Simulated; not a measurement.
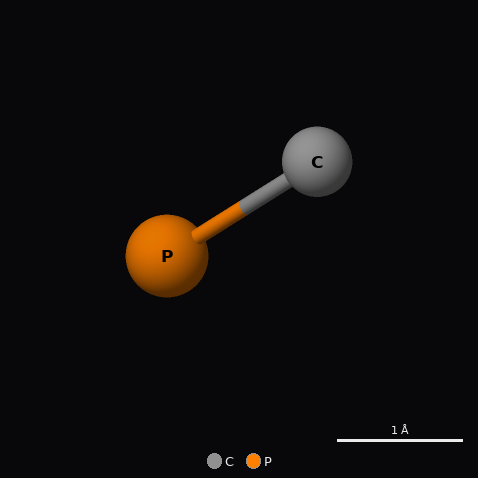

State: neutral, doublet. Geometry: a fixed input geometry, not necessarily a minimum. Basis: cc-pVTZ on C; cc-pV(T+d)Z on P. Computed at fixed atoms with the program. R, U and RO name restricted, unrestricted and restricted open-shell orbitals; core potentials come with def2 and Stuttgart sets past Kr, some runs use density fitting (about 1 meV), and each entry rests on the lowest determinant that the runs found.

```xyz
2
charge 0, multiplicity 2
C     0.0000    0.0000   -0.8122
P     0.0000    0.0000    0.8122
```

Give total energies (hartree) and correlation energies for RO-BCCD(T) (6 frozen); RO-CCSD(T) (6 frozen); U-BCCD(T) (6 frozen); U-CCSD(T) (6 frozen).

```csv
method,energy (Eh),correlation (mEh)
U-CCSD(T) (6 frozen),-378.7829,-272.4
U-BCCD(T) (6 frozen),-378.7865,–
RO-BCCD(T) (6 frozen),-378.7866,–
RO-CCSD(T) (6 frozen),-378.7867,-317.4
```
